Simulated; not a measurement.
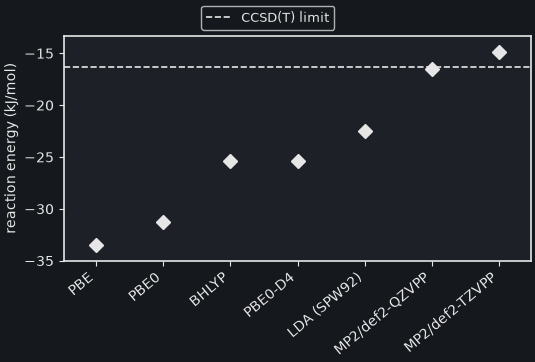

Electronic reaction energy of C₃H₈Cl₃GeN (CC(C)[NH][Ge]([Cl])([Cl])[Cl]) + H₂S (S) → GeHSCl₃ ([SH][Ge]([Cl])([Cl])[Cl]) + C₃H₉N (CC(C)N) (SMILES in brackets) at several levels (functionals in def2-TZVPP unless a basis is named), isolated molecules at PBE0-D4 triple-zeta geometries, minima by their frequencies, no zero-point or thermal terms. The line is frozen-core CCSD(T) at the basis limit (MP2 extrapolated from triple and quadruple zeta, plus CCSD(T) less MP2 in a smaller set). No dispersion term is added to PBE, PBE0 and BHLYP. The distance of MP2/def2-QZVPP and MP2/def2-TZVPP to the limit includes basis error.

Question: What range do the values span, the line included?

Answer: From −33.5 kJ/mol (PBE) to −14.8 kJ/mol (MP2/def2-TZVPP).

Question: Give the values.

Answer:
```tsv
level	kJ/mol	less CCSD(T) limit
PBE	−33.5	−17.2
PBE0	−31.3	−14.9
BHLYP	−25.4	−9.1
PBE0-D4	−25.4	−9.1
LDA (SPW92)	−22.5	−6.1
MP2/def2-QZVPP	−16.5	−0.2
MP2/def2-TZVPP	−14.8	1.5
CCSD(T) limit	−16.4	0.0
```

Known limits of this run: no scalar relativity up to krypton; outer-core shells are correlated without core-valence functions, which makes the correlated values less sure; one conformer of each flexible molecule.
